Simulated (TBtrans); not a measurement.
# Conductance against thickness: layers of 2H-TaS₂ between Sn(111) leads, the lead typed as fcc

Runs of layers of 2H-TaS₂ between Sn(111) leads, the lead typed as fcc, by PBE in SIESTA and TBtrans, DZP basis; each point is a run of its own. Spin–orbit coupling is left out. Both spins are treated alike.

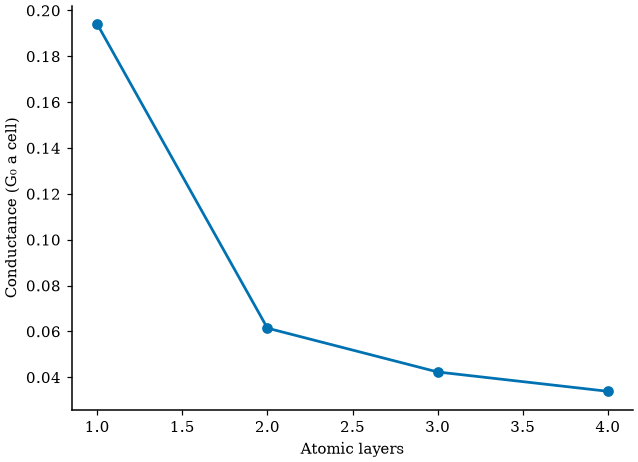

With one layer the conductance is 0.194 G₀ a cell, with four it is 0.0339.

```
Atomic layers  Conductance (G₀ a cell)
            1                    0.194
            2                   0.0614
            3                   0.0423
            4                   0.0339
```

Values given without a source come from calculations.

Measured cost of this study's runs, whether or not they are used above (TBtrans, transmission, PBE, k-mesh 8×8×2, basis DZP, transverse mesh 16×16), all on 4 MPI ranks of Arm Neoverse V1, shared host:

| formula | atoms | wall time |
| --- | --- | --- |
| TaSn14S2 | 17 | 40 s |
| Ta2Sn13S4 | 19 | 41 s |
| Ta3Sn14S6 | 23 | 45 s |
| Ta4Sn13S8 | 25 | 45 s |

Each time is that of one step. Some steps read the files of earlier runs, which need not all be listed here.
